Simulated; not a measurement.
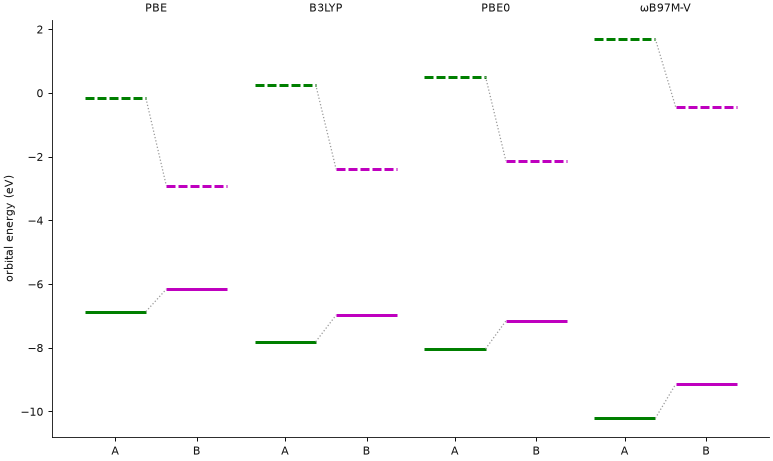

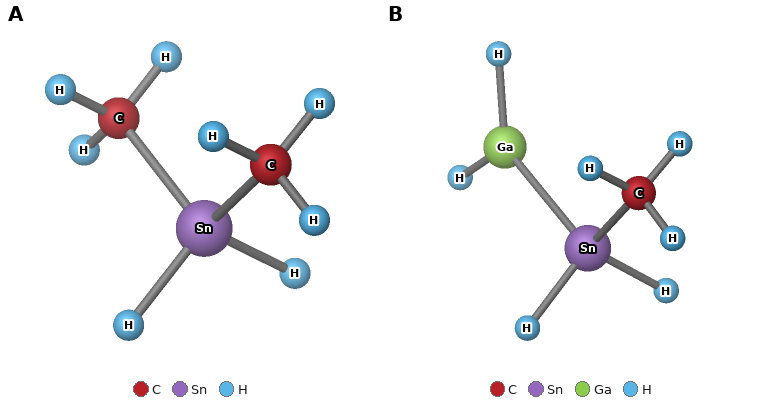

One change: A, C₂H₈Sn (SMILES [CH3][SnH2][CH3]), becomes B, CH₇GaSn (SMILES [CH3][SnH2][GaH2]). CH₃ on Sn is replaced by GaH₂. HOMO (solid) and LUMO (dashed) computed in def2-TZVPP at PBE0-D4/def2-TZVP geometries, both minima by their frequencies, gas phase. Empty levels above zero depend strongly on the basis.

What does the change do to HOMO and LUMO?

PBE: the HOMO rises by 0.70 eV, the LUMO falls by 2.74 eV, and the separation goes from 6.69 to 3.25 eV. B3LYP: the HOMO rises by 0.84 eV, the LUMO falls by 2.65 eV, and the separation goes from 8.07 to 4.58 eV. PBE0: the HOMO rises by 0.88 eV, the LUMO falls by 2.65 eV, and the separation goes from 8.55 to 5.02 eV. ωB97M-V: the HOMO rises by 1.07 eV, the LUMO falls by 2.14 eV, and the separation goes from 11.91 to 8.69 eV.

Do the functionals agree on the effect?

They agree on the direction for both levels; the HOMO shift lies between 0.70 and 1.07 eV and the LUMO shift between −2.74 and −2.14 eV, while the separations themselves differ by up to 5.4 eV between functionals.

Known limits of this run: core potentials past krypton; spin-orbit coupling is left out, and with Sn it can shift these values.
